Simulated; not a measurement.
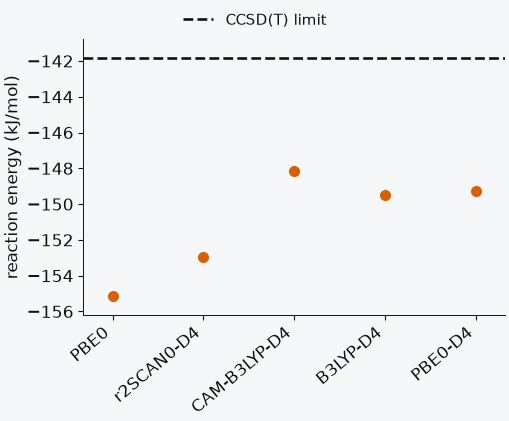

Electronic reaction energy of C₃H₈OSn (C[CH](C)[Sn][OH]) [singlet] + H₂S (S) → SnH₂SO ([OH][Sn][SH]) [singlet] + C₃H₈ (CCC) (SMILES in brackets) at several levels (functionals in def2-TZVPP unless a basis is named), isolated molecules at PBE0-D4 triple-zeta geometries, minima by their frequencies, no zero-point or thermal terms. The line is frozen-core CCSD(T) at the basis limit (MP2 extrapolated from triple and quadruple zeta, plus CCSD(T) less MP2 in a smaller set). No dispersion term is added to PBE0. Core potentials past Kr. The limit lies 6.1 kJ/mol from CCSD(T)/def2-TZVPP, so the line itself is uncertain by a part of that.

What do zero-point energy and temperature add?

Answer. Zero-point change 12.5 kJ/mol; at 298.15 K and 1 bar the CCSD(T) limit plus thermal terms gives an enthalpy of reaction of −132.3 and a free energy of −132.4 kJ/mol (harmonic PBE0-D4 modes, ideal gas).

Give the values.

Answer.
| level | kJ/mol | less CCSD(T) limit |
| --- | --- | --- |
| PBE0 | −155.1 | −13.3 |
| r2SCAN0-D4 | −153.0 | −11.1 |
| CAM-B3LYP-D4 | −148.2 | −6.3 |
| B3LYP-D4 | −149.5 | −7.6 |
| PBE0-D4 | −149.3 | −7.4 |
| CCSD(T) limit | −141.9 | 0.0 |

Caveats: outer-core shells are correlated without core-valence functions, which makes the correlated values less sure; spin-orbit coupling is left out, and with Sn it can shift these values; one conformer of each flexible molecule.
